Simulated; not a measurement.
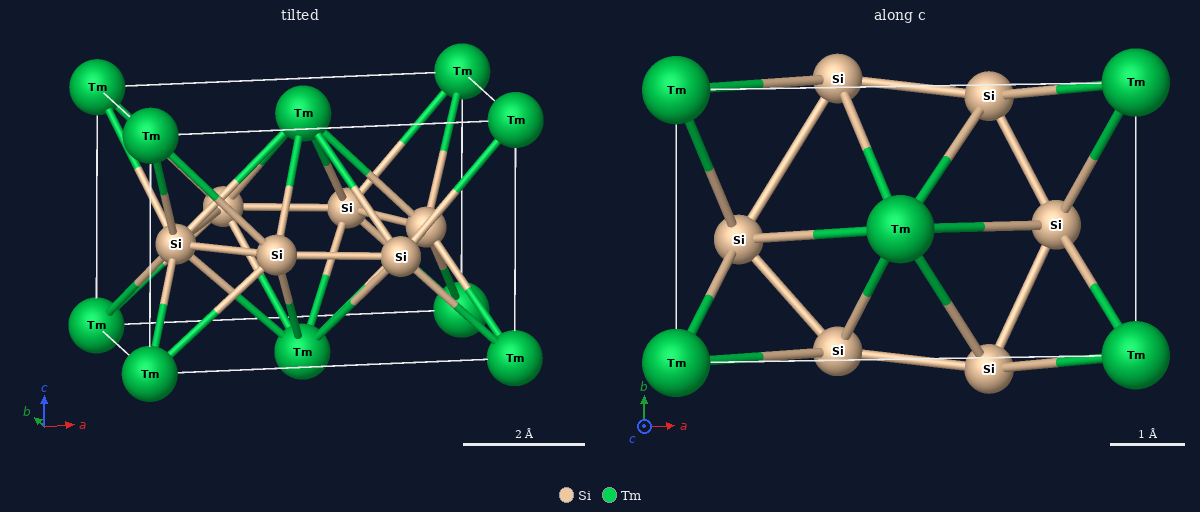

Crystal structure, ball-and-stick style, seen slightly off an axis and along the c axis. Lines trace the edges of the unit cell. Cell: a = 6.243 Å, b = 3.705 Å, c = 4.057 Å, α = 90.92°, β = 90.90°, γ = 89.03°.

It has the composition TmSi$_{2}$. All rotations and mirrors are lost; the group is P1. It is a distorted form of a primitive hexagonal structure, space group P6/mmm (No. 191) within 0.45 Å: AlB₂ type. Content of the cell: 2 Tm, 4 Si (Z = 2).

Note that this is a known structure type with the cell strained and the atoms shaken on purpose, and that it hasn't been relaxed. It was run through an electronic-structure code as a DFT input.

At this level of theory the cell isn't at rest (compressed, at 37 GPa), so its distances can differ from those at equilibrium, the more so the softer the solid.

Timing: the run behind this (6 atoms in its input) needed 7.1 min on one thread (processor not recorded). The program was a development build.
